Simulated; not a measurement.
# Stretching a chain: linear In chain

Runs of a linear In chain, by LDA; each point is a run of its own. Spin–orbit coupling is left out.

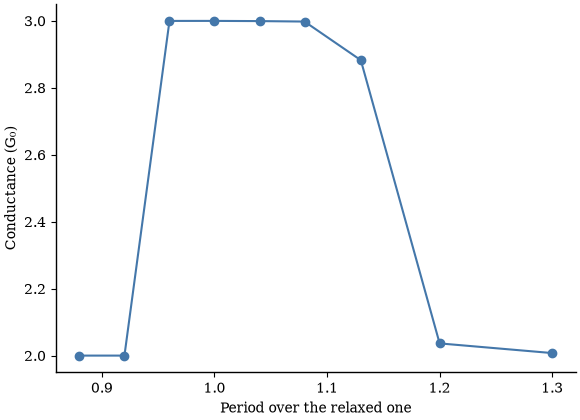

At the relaxed period the conductance is 3.00 G₀; squeezed to 0.88 of it the chain has 2.00 and drawn out to 1.30 it has 2.01. The sizes of the chain's magnetic moments add up to 0.0 μB a cell at 0.88 and 0.5 at 1.3. They change most between 1.08 and 1.13, from 0.0 to 0.3 μB, where the conductance goes from 3.00 to 2.88 G₀; runs started from other moments may change elsewhere. The atoms stay evenly spaced along the axis here, where a real chain might bend, pair up or break. The values count the open channels of a perfect chain, without contacts. Thermal smearing or an odd number of channels over both spins keeps some of them from being whole numbers.

Values given without a source come from calculations.

Measured cost of this study's runs, whether or not they are used above (SCF and transmission, LDA, spin-polarised, In, 1 atom, cutoff 420 eV), all on 4 threads of Arm Neoverse V1, shared host:

| k-mesh | wall time |
| --- | --- |
| 1×1×34 | 15 s |
| 1×1×33 | 19 s |
| 1×1×32 | 19 s |
| 1×1×30 | 17 s |
| 1×1×29 | 17 s |
| 1×1×28 | 13 s |
| 1×1×27 | 20 s |
| 1×1×25 | 14 s |
| 1×1×23 | 17 s |
